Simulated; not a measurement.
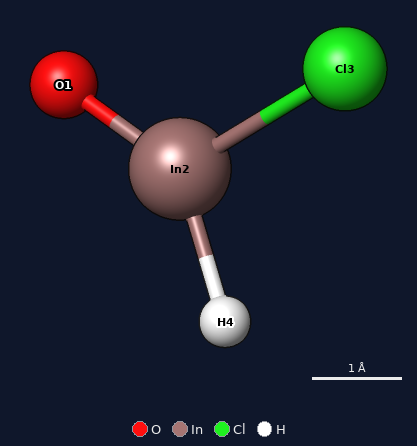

The structure as given in the input (ball-and-stick view, seen at an oblique angle; atoms are numbered from 1 in the order of the input). Sticks mark near contacts.

**InHClO: a changed input and its effect**

System: InHClO, charge −1.
Method of the first run: RHF-CCSD(T), frozen core/def2-TZVPPD.

The geometry: displaced from a GFN2-xTB structure. Text and figures count atoms from 1; the logs count them from 0 in places.

Input file, the first run:
```yaml
crystal:
  periodic: [false, false, false]
  atoms:
    - {symbol: O, position_ang: [-1.965900, -0.629200, 0.226900]}
    - {symbol: In, position_ang: [-0.287700, 0.061300, -0.095100]}
    - {symbol: Cl, position_ang: [1.792100, -0.923200, 0.934300]}
    - {symbol: H, position_ang: [0.483800, 1.445800, -0.992200]}
basis:
  gaussian: {orbitals: "def2-TZVPPD.json"}
total_charge: -1
correlation: {method: ccsd_t}
output: {forces: true}
```

Hardware: 4 CPU threads, shared host.

Output (the first run):
```
Functional definition: HF
  exchange = exact_x
  correlation = 0
1137 factors; integrals over basis functions are off by at most 6.7e-4 eV
mean field evaluation 1: about -19704.9481 eV, gradient 3.2e1 eV
mean field evaluation 2: about -19704.9891 eV, gradient 3.3e1 eV
mean field evaluation 4: about -19707.4850 eV, gradient 3.1e0 eV
mean field evaluation 8: about -19707.5246 eV, gradient 3.1e-1 eV
mean field evaluation 16: about -19704.4251 eV, gradient 4.0e1 eV
mean field -19707.52510665 eV, -724.2381894291 hartree, gradient 9.9e-6 eV, S^2 0.000000; 0 other end points of the search recorded, 0 dependent functions left out
10 core orbitals not correlated: weight in the atoms' cores, before any rotation towards them, 1.000 or more for the frozen orbitals, at most 0.000 for the correlated occupied ones
reference -19707.52510665 eV, -724.2381894291 hartree; 14, 14 occupied and 140, 140 virtual orbitals, 1137 factors
second order -20.58085812 eV of doubles, -0.00000000 eV of singles
cycle   1  -19.69214057 eV  change    8.9e-1 eV  update   1.9e-1
cycle   2  -20.33576416 eV  change   -6.4e-1 eV  update   1.1e-1
cycle   3  -20.56030878 eV  change   -2.2e-1 eV  update   4.3e-2
cycle   4  -20.57347955 eV  change   -1.3e-2 eV  update   1.8e-2
cycle   5  -20.55927231 eV  change    1.4e-2 eV  update   8.0e-3
cycle   6  -20.55832155 eV  change    9.5e-4 eV  update   3.7e-3
cycle   7  -20.55956931 eV  change   -1.2e-3 eV  update   1.8e-3
cycle   8  -20.55928038 eV  change    2.9e-4 eV  update   8.9e-4
cycle   9  -20.55925563 eV  change    2.5e-5 eV  update   3.6e-4
cycle  10  -20.55962932 eV  change   -3.7e-4 eV  update   1.9e-4
cycle  11  -20.55951612 eV  change    1.1e-4 eV  update   9.8e-5
cycle  12  -20.55937978 eV  change    1.4e-4 eV  update   5.1e-5
cycle  13  -20.55943970 eV  change   -6.0e-5 eV  update   2.3e-5
cycle  14  -20.55940921 eV  change    3.0e-5 eV  update   1.4e-5
cycle  15  -20.55941060 eV  change   -1.4e-6 eV  update   6.5e-6
cycle  16  -20.55941823 eV  change   -7.6e-6 eV  update   3.9e-6
perturbative correction -0.92813486 eV, -0.0341083269 hartree
the calculation of the forces begins
Total energy: -19729.01265974 eV, -725.0278424403 hartree
Atom 0 at    -1.965900    -0.629200     0.226900 Å, force    -1.446671    -0.673882     0.302644 eV/Å
Atom 1 at    -0.287700     0.061300    -0.095100 Å, force     1.970171     1.267200    -0.612995 eV/Å
Atom 2 at     1.792100    -0.923200     0.934300 Å, force    -0.206241     0.068459    -0.095591 eV/Å
Atom 3 at     0.483800     1.445800    -0.992200 Å, force    -0.317259    -0.661776     0.405942 eV/Å
Dipole moment:     0.317509     0.458932    -0.329826 e Å
```

For the second run the input was changed thus:
```diff
-correlation: {method: ccsd_t}
+hamiltonian: {xc: {name: r2SCANh}, dispersion: d4}
```

How does the second run compare with the first run?

The total energies belong to different models, so their difference says nothing on which is more stable or more accurate. The largest force goes from 2.421 to 1.936 eV/Å.

Output (the second run):
```
Functional definition: r2SCANh
  parameter a = 0.1
  parameter k0 = 0.174
  parameter k1 = 0.065
  parameter a1 = 4.9479
  exchange = (1 - a)*r2scan_x(k0 = k0, k1 = k1, a1 = a1) + a*exact_x
  correlation = r2scan_c
998 factors; their error is unknown
mean field evaluation 1: about -19759.4343 eV, gradient 3.9e1 eV
mean field evaluation 2: about -19659.9034 eV, gradient 1.8e2 eV
mean field evaluation 4: about -19762.5938 eV, gradient 8.8e0 eV
mean field evaluation 8: about -19762.7440 eV, gradient 7.5e-2 eV
mean field evaluation 16: about -19762.7697 eV, gradient 1.2e-4 eV
mean field -19762.76971716 eV, -726.2683914191 hartree, gradient 1.2e-5 eV, S^2 0.000000; 0 other end points of the search recorded, 0 dependent functions left out
the calculation of the forces begins
reference -19762.76973451 eV, -726.2683920567 hartree; 24, 24 occupied and 140, 140 virtual orbitals, 998 factors
Total energy: -19762.79212050 eV, -726.2692147269 hartree
Atom 0 at    -1.965900    -0.629200     0.226900 Å, force    -1.004158    -0.516494     0.235062 eV/Å
Atom 1 at    -0.287700     0.061300    -0.095100 Å, force     1.481214     1.115914    -0.555229 eV/Å
Atom 2 at     1.792100    -0.923200     0.934300 Å, force    -0.186221     0.053288    -0.081522 eV/Å
Atom 3 at     0.483800     1.445800    -0.992200 Å, force    -0.290835    -0.652708     0.401689 eV/Å
Dipole moment:     0.328567     0.457601    -0.327945 e Å
```

The two runs side by side:

```csv
quantity,the first run,the second run
outcome,converged,converged
total energy (hartree),−725.027842,−726.269215
largest force (eV/Å),2.421,1.936
basis functions,164,164
wall time (shared host),2.1 min,2.1 s
```
